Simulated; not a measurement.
## Electronic structure of C2H4FGa (SMILES C=[CH][GaH][F]) in real space

```tsv
atom	x (Å)	y (Å)	z (Å)
C	-1.0204	1.0863	0.6815
C	-1.8654	0.2367	1.2877
F	0.2157	-1.3716	-0.6739
Ga	0.3241	0.3916	-0.5432
H	-1.1073	2.1595	0.8910
H	-2.6398	0.5790	1.9859
H	-1.8172	-0.8434	1.1097
H	1.4492	1.0331	-1.4139
```

Geometry: B3LYP-D3(BJ)/def2-SVP.

The calculation used isolated molecule in a Gaussian basis; Kohn-Sham density functional theory, functional PBE0.

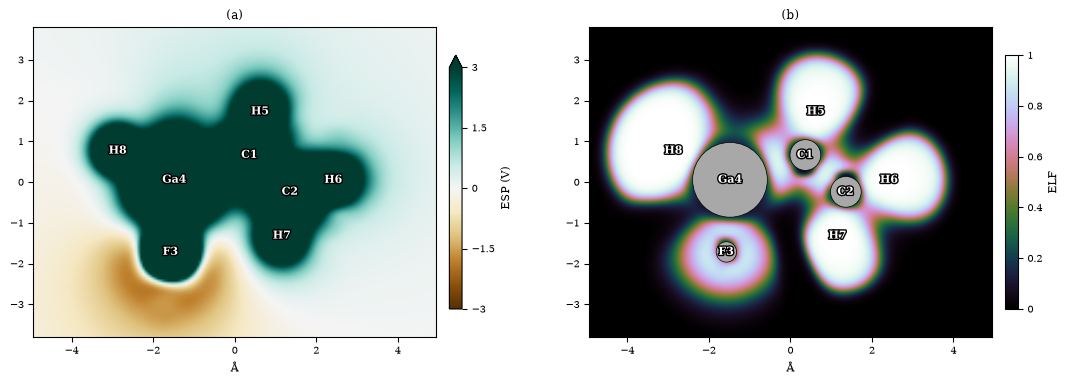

Figure 1. (a) molecular electrostatic potential; (b) ELF on the molecular plane. Grey discs cover the atomic cores in the ELF map.

Q: What does the map show?

A:
- The section cuts through C, F, Ga and H sites.
- C–C (1.34 Å): the ELF peaks at about 0.90 between the atoms: a short, multiple covalent bond.
- Ga–F (1.77 Å): the ELF peaks at about 0.85 in the valence shell of F, 0.6 Å from its nucleus, and is about 0.15 at the midpoint.
- C–Ga (1.95 Å): the ELF peaks at about 0.90 in the valence shell of C, 0.7 Å from its nucleus, and is about 0.55 at the midpoint.
- C–H (1.10 Å): the ELF climbs to about 1 towards the hydrogen, as it does in any bond to H; a covalent bond by its length.
- Ga–H (1.56 Å): the ELF climbs to about 1 towards the hydrogen.
- The ELF also peaks beside F3, away from the bonds: lone-pair regions.
- In this plane, outside the dense part of the molecule, the potential is most negative (−1.9 V) near F3.

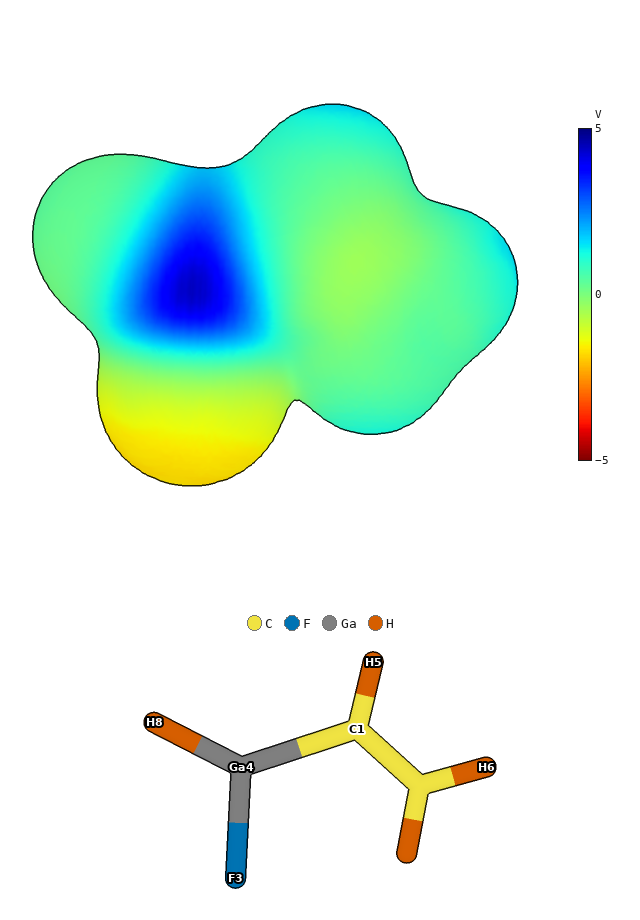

Figure 2. The electrostatic potential painted on the density surface at 0.004 e/bohr³, seen across its widest extent; the colour scale runs from red (negative) to blue (positive). The bare structure is drawn below in the same view.

Q: Describe the electrostatic potential map.

A: The most negative region (about −1.8 V) lies over F3, the most positive (about +4.3 V) over Ga4.

Q: What dipole moment does the calculation give?

A: Its dipole moment is 2.57 D.

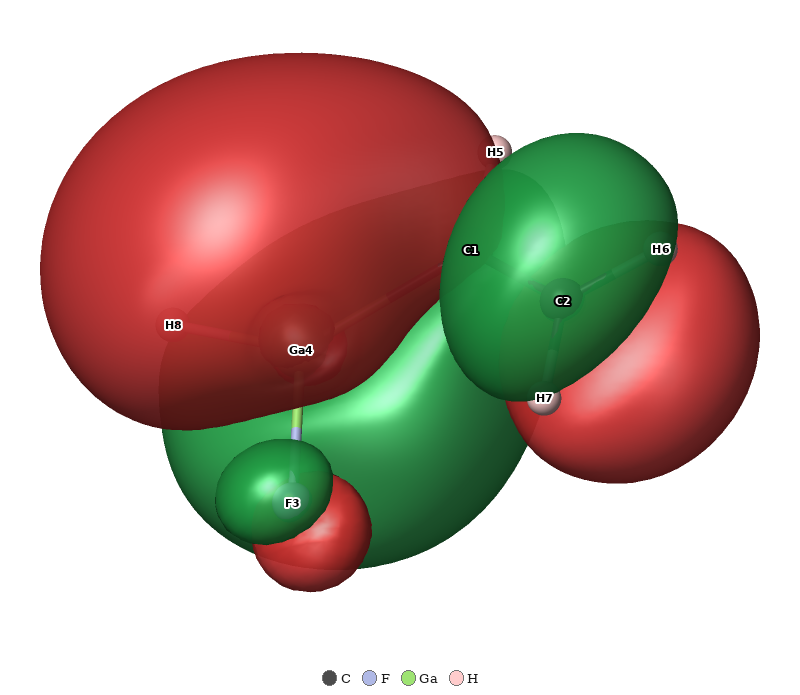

Figure 3. One frontier orbital at ±0.05 Å⁻³ᐟ² (green and red are the two phases), seen at a tilt.

Q: Which orbital is it: HOMO or LUMO?

A: The LUMO, at −1.74 eV. It lies mainly on Ga4 (about 55 %), C2 (about 20 %) and C1 (about 15 %); it changes sign across the molecular plane (π type); π-antibonding (a node) across C1–C2.

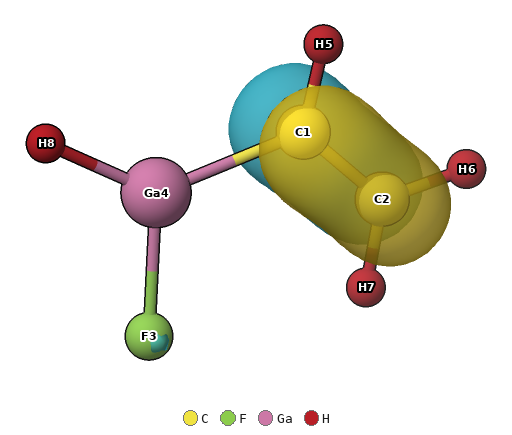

Figure 4. The HOMO at ±0.2 Å⁻³ᐟ² (yellow and cyan are the two phases), seen at a tilt.

Q: Describe this orbital and give its energy.

A: It lies mainly on C1 (about 45 %), C2 (about 40 %) and Ga4 (about 5 %); it changes sign across the molecular plane (π type); π-bonding across C1–C2. Its energy is −8.36 eV.

The run behind this (8 atoms in its input) took 5.1 s of wall time on 2 threads of Arm Neoverse V2. The command was `dft run input.yaml --threads 2 --pin off --max-ram 4350MiB --events-out events.jsonl --progress --plain --runs-dir runs`. The host was shared, so the time is rough. The program was a development build.
